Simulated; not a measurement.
# Cl on Ru(0001): change of the work function

How does Cl on the fcc site change the work function of Ru(0001) as the layer fills?

Program: an electronic-structure code. Level of theory: plane-wave DFT, PBE, built-in PAW. Results are calculated unless marked as measured.

### 1. The starting structure

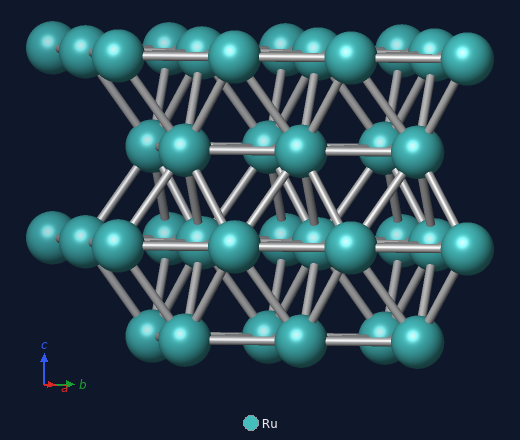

The starting structure, seen from the side, with the c axis up (ruthenium teal). 2×3×1 cells are drawn. Some periodic images of atoms are drawn too.

The cell holds 4 atoms: 4 Ru. Its edges and angles: a = 2.700 Å, b = 2.700 Å, c = 24.415 Å, α = 90.0°, β = 90.0°, γ = 60.0°. Vacuum lies along c.

As a file:

```cif
data_structure
_symmetry_space_group_name_H-M 'P 1'
_symmetry_Int_Tables_number 1
_cell_length_a 2.7000
_cell_length_b 2.7000
_cell_length_c 24.4152
_cell_angle_alpha 90.000
_cell_angle_beta 90.000
_cell_angle_gamma 60.000
_cell_volume 154.14
loop_
_atom_site_label
_atom_site_type_symbol
_atom_site_fract_x
_atom_site_fract_y
_atom_site_fract_z
_atom_site_occupancy
Ru1 Ru 0.66667 0.66667 0.36862 1
Ru2 Ru 0.00000 0.00000 0.45621 1
Ru3 Ru 0.66667 0.66667 0.54379 1
Ru4 Ru 0.00000 0.00000 0.63138 1
```

### 2. The clean slab

The bare slab comes first, as the zero from which every change is counted. The two lowest layers are held at bulk places and the upper ones relax. The dipole correction removes the false field that a one-sided slab makes across the periodic vacuum, so each face gets a flat vacuum level of its own.

File input.yaml:

```yaml
crystal:
  lattice:
    - [2.7, 0.0, 0.0]
    - [1.35, 2.3382685902, 0.0]
    - [0.0, 0.0, 24.4152]
  atoms:
    - { symbol: Ru, position: [0.6666666667, 0.6666666667, 0.3686228251] }
    - { symbol: Ru, position: [0.0, 0.0, 0.4562076084] }
    - { symbol: Ru, position: [0.6666666667, 0.6666666667, 0.5437923916] }
    - { symbol: Ru, position: [0.0, 0.0, 0.6313771749] }
kpoints:
  mp_grid: { grid: [12, 12, 1] }
hamiltonian:
  xc: pbe
scf:
  occupations: { method: fermi_dirac, width: 0.1 }
  convergence: { dr2_threshold: 1.0e-08 }
efield:
  axis: 3
  dipole_correction: true
  ramp_position: 0.97
  ramp_width: 0.06
relax:
  f_tol: 0.02
  max_steps: 60
  constraints: [{ sites: [0, 1] }]
output:
  write_potential: true
  write_density: true
  volumetric_format: npy
```

Run with:

```
dft run input.yaml --threads 4 --pin off --max-ram 16384MiB --backend cpu --events-out ev --progress --plain --runs-dir out
```

Numbers of over 12 decimals in the logs are rounded to 6 here.

Log:

```text
Engine: dft, aarch64-unknown-linux-gnu
Pseudopotentials: kind: paw
Pseudopotential: Ru, paw, valence charge 16, recommended cutoff 420 eV (normal), Ru.paw
Functional definition: PBE
  parameter kappa = 0.804
  parameter beta = 0.066725
  exchange = pbe_x(kappa = kappa, mu = beta*pi^2/3)
  correlation = pbe_c(beta = beta)
Crystal: 4 atoms, lattice volume = 154.141 Å³
Basis set: ecut = 420 eV, 3063 PW (Γ), exchange–correlation on 40×40×360 points (8 copies of the dense FFT grid, shifted against one another)
Bands: 39, of which v1, the nominal top of the filled ones, is band 32 counted from 1 (31 counted from 0)
Symmetry: 6 space group operations
k-points: 19 of 144 (time reversal used)
Non-local potential: Ru, projectors of the file, l = 0: 3, l = 1: 2, l = 2: 2, l = 3: 1
PAW form: soft (Blöchl's): semilocal exchange-correlation on the pseudo side does not see the compensation charge
PAW one-centre angular grid: Ru, 590 points (default); XC on 64 Gauss nodes
Initial density: superposition of atomic densities (neutral atoms: chi_scale 0, normalization atom), corrected by the library's trained network
Initial wavefunctions: pseudopotential atomic-orbital guess
Functional: x = pbe(κ = 0.804, μ = 0.219515), c = pbe(β = 0.066725)
SCF iter   1: F=—  HF=-23512.726011 eV  |F-HF|=—  |Δ(HF+E_count)|=         —  Δρ=8.02e-3  dr2=4.20e-1  ethr=1.77e-3  p=0.000 e·Å  D=2.55e-14 V/Å  ΔV_dip=-0.00 eV  dr2_dipole=4.18e-8  V_vac-E_F(+/−)=4.75/4.75 eV  ⟨swp⟩=7.4  Hψ=3258  notcnv=0
efield: sawtooth ramp at fractional position 0.9700 (set: `efield.ramp_position`, or a place that a band, a saddle search or an elastic batch's reference lends), width 0.0600; the density the first Hamiltonian is built on has a dipole p = 0.000 e·Å; the dipole correction subtracts the counter field D = 2.55e-14 V/Å, which shifts the + side's vacuum level by -0.00 eV against the − side's; the planar-averaged density in the ramp window peaks in size at 5.1e-6 e/Å³
preconditioner: auto → LDOS  [metal: Δε(μ)=0.040 eV  Ē_g=4.722 eV  σ=0.100 eV  W_gap=0.10  n_scr=18 (ndim 8)  ℏωp=16.9 eV  f_vac=0.584  D(μ)=4.50/eV (n_scr^D=16)  β→1.0]
SCF iter   2: F=—  HF=-23512.720745 eV  |F-HF|=—  |Δ(HF+E_count)|=   5.27e-3  Δρ=3.31e-3  dr2=3.80e-2  ethr=6.57e-4  p=-0.000 e·Å  D=-1.91e-5 V/Å  ΔV_dip=0.00 eV  dr2_dipole=4.73e-7  V_vac-E_F(+/−)=5.00/5.00 eV  ⟨swp⟩=1.5  Hψ=919  notcnv=0
SCF iter   3: F=—  HF=-23512.717886 eV  |F-HF|=—  |Δ(HF+E_count)|=   2.86e-3  Δρ=6.79e-4  dr2=8.55e-4  ethr=5.94e-5  p=-0.000 e·Å  D=-7.45e-6 V/Å  ΔV_dip=0.00 eV  dr2_dipole=3.12e-7  V_vac-E_F(+/−)=5.05/5.05 eV  ⟨swp⟩=2.0  Hψ=932  notcnv=0
SCF iter   4: F=—  HF=-23512.717814 eV  |F-HF|=—  |Δ(HF+E_count)|=   7.16e-5  Δρ=1.58e-4  dr2=1.09e-4  ethr=1.34e-6  p=-0.000 e·Å  D=-6.72e-6 V/Å  ΔV_dip=0.00 eV  dr2_dipole=3.71e-8  V_vac-E_F(+/−)=5.07/5.07 eV  ⟨swp⟩=2.1  Hψ=1171  notcnv=0
SCF iter   5: F=—  HF=-23512.717807 eV  |F-HF|=—  |Δ(HF+E_count)|=   7.22e-6  Δρ=5.25e-5  dr2=8.28e-6  ethr=1.71e-7  p=0.000 e·Å  D=1.09e-6 V/Å  ΔV_dip=-0.00 eV  dr2_dipole=6.52e-10  V_vac-E_F(+/−)=5.08/5.08 eV  ⟨swp⟩=2.2  Hψ=1114  notcnv=0
SCF iter   6: F=—  HF=-23512.717808 eV  |F-HF|=—  |Δ(HF+E_count)|=   7.84e-7  Δρ=2.85e-5  dr2=1.76e-6  ethr=1.29e-8  p=-0.000 e·Å  D=-2.98e-6 V/Å  ΔV_dip=0.00 eV  dr2_dipole=1.16e-11  V_vac-E_F(+/−)=5.09/5.09 eV  ⟨swp⟩=3.0  Hψ=1433  notcnv=0
SCF iter   7: F=—  HF=-23512.717807 eV  |F-HF|=—  |Δ(HF+E_count)|=   1.27e-7  Δρ=8.99e-6  dr2=2.28e-7  ethr=2.75e-9  p=0.000 e·Å  D=5.84e-8 V/Å  ΔV_dip=-0.00 eV  dr2_dipole=4.45e-11  V_vac-E_F(+/−)=5.09/5.09 eV  ⟨swp⟩=2.5  Hψ=1217  notcnv=0
SCF iter   8: F=—  HF=-23512.717808 eV  |F-HF|=—  |Δ(HF+E_count)|=   1.93e-7  Δρ=3.54e-6  dr2=2.81e-8  ethr=3.56e-10  p=-0.000 e·Å  D=-1.02e-7 V/Å  ΔV_dip=0.00 eV  dr2_dipole=1.70e-14  V_vac-E_F(+/−)=5.09/5.09 eV  ⟨swp⟩=2.8  Hψ=1346  notcnv=0
SCF iter   9: F=-23512.717808 eV  HF=-23512.717808 eV  |F-HF|=1.65e-9  |Δ(HF+E_count)|=   2.22e-8  Δρ=1.12e-6  dr2=1.93e-9  ethr=1.56e-11  p=-0.000 e·Å  D=-1.49e-7 V/Å  ΔV_dip=0.00 eV  dr2_dipole=2.06e-13  V_vac-E_F(+/−)=5.09/5.09 eV  ⟨swp⟩=10.6  Hψ=5507  notcnv=0
SCF 1 converged in 9 iterations: F = -23512.717808 eV  dr2 = 1.93e-9
  greatest PAW one-centre occupation: 0.998 electrons in one spin orbital (limit 2), on the Ru atom at site 3 (counted from 0), in its partial waves of l = 0
relax step   1: F+E_penalty+E_count = -23512.71780769 eV  Δ(F+E_penalty+E_count) = +0.000e0 eV  max|allowed force component| = 5.365e-1 eV/Å  Δτ_max = 0.0000 Å  (9 SCF iters, accepted)
Initial density: handed on by an earlier stage of this run
Initial wavefunctions: those handed on with the density
iter 1 solved again at ethr=2.79e-4 eV; its pass at ethr=3.10e-3 eV (dr2=1.79e-1 eV) is discarded
SCF iter   1: F=—  HF=-23512.732681 eV  |F-HF|=—  |Δ(HF+E_count)|=         —  Δρ=4.18e-3  dr2=1.61e-1  ethr=2.79e-4  p=-0.000 e·Å  D=-3.92e-8 V/Å  ΔV_dip=0.00 eV  dr2_dipole=5.05e-2  V_vac-E_F(+/−)=5.08/5.08 eV  ⟨swp⟩=1.4  Hψ=2246  notcnv=0
efield: sawtooth ramp at fractional position 0.9700 (set: `efield.ramp_position`, or a place that a band, a saddle search or an elastic batch's reference lends), width 0.0600; the density the first Hamiltonian is built on has a dipole p = -0.000 e·Å; the dipole correction subtracts the counter field D = -3.92e-8 V/Å, which shifts the + side's vacuum level by +0.00 eV against the − side's; the planar-averaged density in the ramp window peaks in size at 1.2e-6 e/Å³
preconditioner: auto → LDOS  [metal: Δε(μ)=0.011 eV  Ē_g=4.777 eV  σ=0.100 eV  W_gap=0.03  n_scr=18 (ndim 8)  ℏωp=16.9 eV  f_vac=0.589  D(μ)=4.80/eV (n_scr^D=18)  β→1.0]
SCF iter   2: F=—  HF=-23512.729634 eV  |F-HF|=—  |Δ(HF+E_count)|=   3.05e-3  Δρ=1.47e-3  dr2=8.73e-3  ethr=2.51e-4  p=0.001 e·Å  D=1.54e-3 V/Å  ΔV_dip=-0.04 eV  dr2_dipole=1.08e-3  V_vac-E_F(+/−)=5.04/5.07 eV  ⟨swp⟩=1.8  Hψ=865  notcnv=0
SCF iter   3: F=—  HF=-23512.729688 eV  |F-HF|=—  |Δ(HF+E_count)|=   5.40e-5  Δρ=1.46e-3  dr2=8.06e-3  ethr=1.36e-5  p=0.002 e·Å  D=1.78e-3 V/Å  ΔV_dip=-0.04 eV  dr2_dipole=1.74e-4  V_vac-E_F(+/−)=5.04/5.08 eV  ⟨swp⟩=2.9  Hψ=1565  notcnv=0
SCF iter   4: F=—  HF=-23512.727755 eV  |F-HF|=—  |Δ(HF+E_count)|=   1.93e-3  Δρ=1.69e-4  dr2=7.46e-5  ethr=1.26e-5  p=0.001 e·Å  D=1.75e-3 V/Å  ΔV_dip=-0.04 eV  dr2_dipole=2.30e-6  V_vac-E_F(+/−)=5.03/5.07 eV  ⟨swp⟩=2.4  Hψ=1137  notcnv=0
SCF iter   5: F=—  HF=-23512.727757 eV  |F-HF|=—  |Δ(HF+E_count)|=   2.03e-6  Δρ=6.38e-5  dr2=1.06e-5  ethr=1.17e-7  p=0.001 e·Å  D=1.73e-3 V/Å  ΔV_dip=-0.04 eV  dr2_dipole=2.00e-7  V_vac-E_F(+/−)=5.03/5.07 eV  ⟨swp⟩=3.2  Hψ=1576  notcnv=0
SCF iter   6: F=—  HF=-23512.727763 eV  |F-HF|=—  |Δ(HF+E_count)|=   5.90e-6  Δρ=2.64e-5  dr2=1.28e-6  ethr=1.66e-8  p=0.001 e·Å  D=1.75e-3 V/Å  ΔV_dip=-0.04 eV  dr2_dipole=6.23e-9  V_vac-E_F(+/−)=5.03/5.07 eV  ⟨swp⟩=2.3  Hψ=1096  notcnv=0
SCF iter   7: F=—  HF=-23512.727764 eV  |F-HF|=—  |Δ(HF+E_count)|=   6.93e-7  Δρ=6.73e-6  dr2=1.28e-7  ethr=2.01e-9  p=0.002 e·Å  D=1.77e-3 V/Å  ΔV_dip=-0.04 eV  dr2_dipole=1.80e-8  V_vac-E_F(+/−)=5.03/5.07 eV  ⟨swp⟩=3.2  Hψ=1481  notcnv=0
SCF iter   8: F=—  HF=-23512.727764 eV  |F-HF|=—  |Δ(HF+E_count)|=   1.54e-7  Δρ=2.57e-6  dr2=1.73e-8  ethr=2.01e-10  p=0.002 e·Å  D=1.76e-3 V/Å  ΔV_dip=-0.04 eV  dr2_dipole=5.74e-11  V_vac-E_F(+/−)=5.03/5.07 eV  ⟨swp⟩=2.6  Hψ=1265  notcnv=0
SCF iter   9: F=-23512.727764 eV  HF=-23512.727764 eV  |F-HF|=1.10e-8  |Δ(HF+E_count)|=   8.54e-8  Δρ=8.42e-7  dr2=1.45e-9  ethr=1.56e-11  p=0.002 e·Å  D=1.77e-3 V/Å  ΔV_dip=-0.04 eV  dr2_dipole=8.76e-11  V_vac-E_F(+/−)=5.03/5.07 eV  ⟨swp⟩=10.9  Hψ=5451  notcnv=0
SCF 2 converged in 9 iterations: F = -23512.727764 eV  dr2 = 1.45e-9
relax step   2: F+E_penalty+E_count = -23512.72776402 eV  Δ(F+E_penalty+E_count) = -9.956e-3 eV  max|allowed force component| = 2.640e-1 eV/Å  Δτ_max = 0.0631 Å  (9 SCF iters, accepted)
SCF iter   1: F=—  HF=-23512.732127 eV  |F-HF|=—  |Δ(HF+E_count)|=         —  Δρ=2.15e-3  dr2=4.13e-2  ethr=5.39e-4  p=0.002 e·Å  D=1.77e-3 V/Å  ΔV_dip=-0.04 eV  dr2_dipole=1.13e-2  V_vac-E_F(+/−)=5.03/5.08 eV  ⟨swp⟩=2.5  Hψ=1222  notcnv=0
efield: sawtooth ramp at fractional position 0.9700 (set: `efield.ramp_position`, or a place that a band, a saddle search or an elastic batch's reference lends), width 0.0600; the density the first Hamiltonian is built on has a dipole p = 0.002 e·Å; the dipole correction subtracts the counter field D = 1.77e-3 V/Å, which shifts the + side's vacuum level by -0.04 eV against the − side's; the planar-averaged density in the ramp window peaks in size at 1.5e-6 e/Å³
preconditioner: auto → LDOS  [metal: Δε(μ)=0.014 eV  Ē_g=4.748 eV  σ=0.100 eV  W_gap=0.03  n_scr=18 (ndim 8)  ℏωp=16.9 eV  f_vac=0.586  D(μ)=4.73/eV (n_scr^D=18)  β→1.0]
SCF iter   2: F=—  HF=-23512.731430 eV  |F-HF|=—  |Δ(HF+E_count)|=   6.97e-4  Δρ=7.28e-4  dr2=2.45e-3  ethr=6.45e-5  p=0.001 e·Å  D=1.56e-3 V/Å  ΔV_dip=-0.04 eV  dr2_dipole=5.81e-4  V_vac-E_F(+/−)=5.04/5.08 eV  ⟨swp⟩=1.3  Hψ=911  notcnv=0
SCF iter   3: F=—  HF=-23512.731343 eV  |F-HF|=—  |Δ(HF+E_count)|=   8.72e-5  Δρ=6.75e-4  dr2=1.60e-3  ethr=3.83e-6  p=0.001 e·Å  D=1.09e-3 V/Å  ΔV_dip=-0.03 eV  dr2_dipole=1.21e-4  V_vac-E_F(+/−)=5.05/5.07 eV  ⟨swp⟩=3.1  Hψ=1548  notcnv=0
SCF iter   4: F=—  HF=-23512.731020 eV  |F-HF|=—  |Δ(HF+E_count)|=   3.23e-4  Δρ=9.48e-5  dr2=2.67e-5  ethr=2.50e-6  p=0.001 e·Å  D=1.20e-3 V/Å  ΔV_dip=-0.03 eV  dr2_dipole=7.96e-8  V_vac-E_F(+/−)=5.05/5.07 eV  ⟨swp⟩=2.0  Hψ=1076  notcnv=0
SCF iter   5: F=—  HF=-23512.731020 eV  |F-HF|=—  |Δ(HF+E_count)|=   6.03e-7  Δρ=2.91e-5  dr2=1.95e-6  ethr=4.17e-8  p=0.001 e·Å  D=1.21e-3 V/Å  ΔV_dip=-0.03 eV  dr2_dipole=2.55e-7  V_vac-E_F(+/−)=5.04/5.07 eV  ⟨swp⟩=3.1  Hψ=1467  notcnv=0
SCF iter   6: F=—  HF=-23512.731025 eV  |F-HF|=—  |Δ(HF+E_count)|=   4.88e-6  Δρ=1.06e-5  dr2=2.20e-7  ethr=3.05e-9  p=0.001 e·Å  D=1.21e-3 V/Å  ΔV_dip=-0.03 eV  dr2_dipole=2.08e-9  V_vac-E_F(+/−)=5.05/5.07 eV  ⟨swp⟩=2.2  Hψ=1072  notcnv=0
SCF iter   7: F=—  HF=-23512.731026 eV  |F-HF|=—  |Δ(HF+E_count)|=   3.04e-7  Δρ=3.59e-6  dr2=4.54e-8  ethr=3.44e-10  p=0.001 e·Å  D=1.20e-3 V/Å  ΔV_dip=-0.03 eV  dr2_dipole=5.43e-9  V_vac-E_F(+/−)=5.05/5.07 eV  ⟨swp⟩=2.9  Hψ=1360  notcnv=0
SCF iter   8: F=-23512.731026 eV  HF=-23512.731026 eV  |F-HF|=2.10e-8  |Δ(HF+E_count)|=   4.07e-8  Δρ=1.12e-6  dr2=4.97e-9  ethr=1.56e-11  p=0.001 e·Å  D=1.20e-3 V/Å  ΔV_dip=-0.03 eV  dr2_dipole=1.47e-10  V_vac-E_F(+/−)=5.05/5.08 eV  ⟨swp⟩=10.9  Hψ=5658  notcnv=0
SCF 3 converged in 8 iterations: F = -23512.731026 eV  dr2 = 4.97e-9
relax step   3: F+E_penalty+E_count = -23512.73102571 eV  Δ(F+E_penalty+E_count) = -3.262e-3 eV  max|allowed force component| = 1.726e-2 eV/Å  Δτ_max = 0.0292 Å  (8 SCF iters, accepted)
NSCF: frozen V_eff on 19 k-points
the band table was solved once a step of the walk had ended and its energy, with any forces and stress, was formed, with the checks that follow a solve (3207 applications of the Hamiltonian). They found nothing against the state; the energy, forces and stress were not computed again (output.eigenvalues in the input reference)
WARN: The input density's exchange-correlation potential varies sharply where the density is thin. Do not read a vacuum level from v_tot or v_xc, or from such a field of the output density. On a cell that repeats whose density bears no net charge and no dipole along the vacuum's axis use v_es (v_loc + v_h of the components); under efield.dipole_correction with no amplitude use v_es + v_field, which holds any external [...]
SCF converged after 8 iterations
Free energy (F): -23512.731026 eV
Harris-Foulkes:  -23512.731026 eV  (|F-HF|=2.10e-8)
Internal energy: -23512.573717 eV  (E = F + TS)
E sigma→0 (E₀):  -23512.652371 eV
Entropy (-TS):   -0.157309 eV (-39.327 meV/atom)
Fermi energy:    5.070094 eV
Dipole field:    D = 0.001218 V/Å  (p = 0.001038 e·Å, saw-weighted, corrected)
Work function:   Φ+ = 5.0457 eV   Φ− = 5.0754 eV
Levels:          The Fermi level and band energies are counted from a zero that moves with the ramp; work functions are not
--- Per-component energies (eV) ---
  E_band       = -1382.396250
  E_kinetic    = 2053.424202
  E_local      = -108450.119539  (includes V_loc(G=0)·N_el)
  E_nonlocal   = 1374.134429
  E_hartree    = 52740.331170
  E_xc         = -759.224491
  E_vxc        = -952.769082  (∫ρ·V_xc dr)
  E_paw        = -13843.557206  (= ΣΔE_a)
  E_vpaw       = -887.740778  (= ΣTr[D̂ρ^β])
  E_aug_tail   = -0.000773  (compensation charges beyond the density's cutoff)
  E_efield     = 0.000001  (sawtooth field / dipole correction)
  E_vefield    = 0.000284  (∫n·V_field dr)
  E_ewald      = 43372.438490
  E_smearing   = -0.157309  (= −TS)
  E_closure    = -0.000000  (closes the sum)
  Σ components = -23512.731026   (vs F -23512.731026, Δ=0.00e0)
--- Forces (eV/Å), atoms counted from 1 ---
  atom   1  Ru     0.00000000    -0.00000000     0.47191100
  atom   2  Ru    -0.00000000     0.00000000    -0.45864794
  atom   3  Ru    -0.00000000    -0.00000000    -0.01725956
  atom   4  Ru    -0.00000000    -0.00000000     0.00398370
  max |Σ_I F_I| component: 1.28e-5 eV/Å
--- Band table (eV; the first three rows and the last of 19) ---
  k-point 0: bands = [... 28 lower, 3.1032, 3.1032, 3.3035, 4.2564, 4.2564, 5.1708, 5.2356, 5.2356, ... 3 higher]
  k-point 1: bands = [... 28 lower, 3.1352, 3.2707, 3.3655, 4.0857, 4.2001, 4.6895, 4.9614, 5.1771, ... 3 higher]
  k-point 2: bands = [... 28 lower, 3.2004, 3.4733, 3.6256, 3.7607, 4.0789, 4.3168, 4.8058, 5.0858, ... 3 higher]
  k-point 18: bands = [... 28 lower, 3.0217, 3.8651, 4.4540, 5.7029, 5.7380, 5.7613, 6.1990, 6.2368, ... 3 higher]
--- Relaxed structure (3 steps of the walk, 3 accepted, 0 SCFs on fresh bases) ---
  F+E_penalty+E_count = -23512.73102571 eV   max|allowed force component| = 1.726e-2 eV/Å
  atoms:
    - { symbol: Ru, position: [0.666667, 0.666667, 0.3686228251] }
    - { symbol: Ru, position: [0.0, 0.0, 0.456208] }
    - { symbol: Ru, position: [0.666667, 0.666667, 0.544587] }
    - { symbol: Ru, position: [-1.39364845673726e-18, 0, 0.629989] }
```

The job ended after 10 s (4 threads of Arm Neoverse V1, shared host; peak memory 0.46 GiB; 39 s of CPU time).

Step by step:

```tsv
step	energy less that of the first step (eV)	largest force component (eV/Å)
1	0.0000	0.5365
2	-0.0100	0.2640
3	-0.0132	0.0173
```

The run keeps the 6 symmetry operations that it works with, so distortions that break them were not tested.

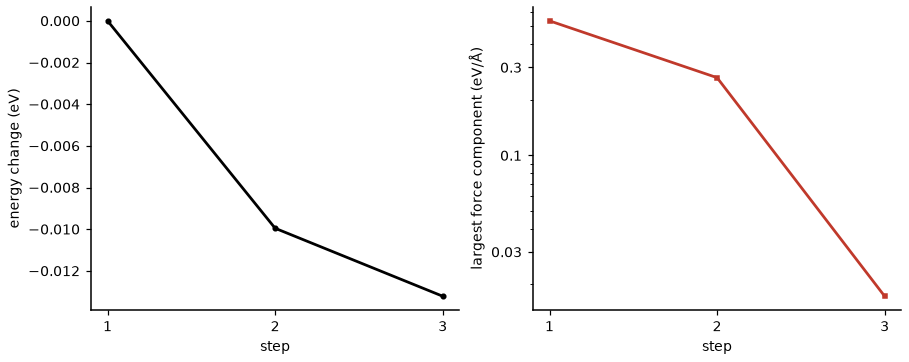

Energy and largest force along the relaxation.

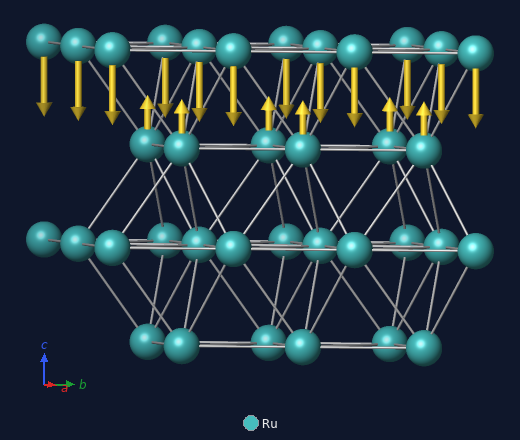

Displacements in the relaxation, exaggerated; the longest in the cell stands for 0.03 Å. 2×3×1 cells are drawn. Some periodic images of atoms are drawn too.

The atoms that moved most (Å):

```tsv
atom	dx	dy	dz	length
Ru4	0.000	0.000	-0.034	0.034
Ru3	0.000	0.000	0.019	0.019
```

Final coordinates:

```xyz
4
Lattice="2.7000 0.0000 0.0000 1.3500 2.3383 0.0000 0.0000 0.0000 24.4152" Properties=species:S:1:pos:R:3
Ru    2.7000    1.5588    9.0000
Ru    0.0000    0.0000   11.1384
Ru    2.7000    1.5588   13.2962
Ru    0.0000    0.0000   15.3813
```

This step gave:

| Item | Value |
| --- | --- |
| energy at zero smearing | -23512.6524 eV |
| work function, upper face | 5.046 eV |
| work function, lower face | 5.075 eV |
| dipole along the normal | 0.001038 e·Å |
| step between the vacuum levels | -0.02975 eV |

Running mean over 2.138 Å of the planar mean; the ramp of the sawtooth is left out. Electron's electrostatic potential energy less the Fermi level against z:

```tsv
z (Å)	electron's electrostatic potential energy less the Fermi level (eV)
4	5.07
6	4.98
8	-6.27
10	-14.6
12	-14.6
14	-15.4
16	-11.4
18	4.81
20	5.04
```

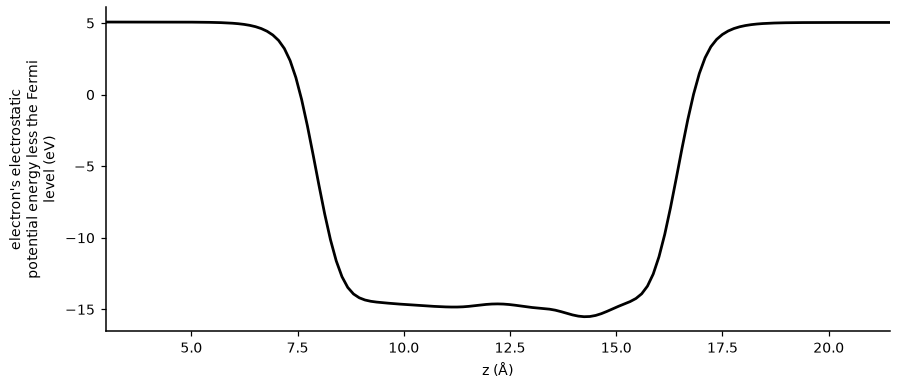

Electron's electrostatic potential energy less the Fermi level, plotted against z.

The relaxation took 3 steps and lowered the energy by 0.013 eV; the largest force on the free atoms ends at 0.017 eV/Å.

The work function of the upper face is 5.05 eV.

[end of part 1 of 4]

[Logs are printed without paths, hosts, clocks, repeated set-up lines and the standing remarks that a program may print on its own settings, such as how far it seeks lower states.]

[Hosts, paths, dates, database ids (printed as entryN), source tags and the programs' standing remarks are cut or masked in the printed files.]

[Maps of the electrostatic potential energy from the program leave out the sawtooth potential of an applied field or a dipole correction, so their vacuum need not be flat; planar profiles and work functions include it.]
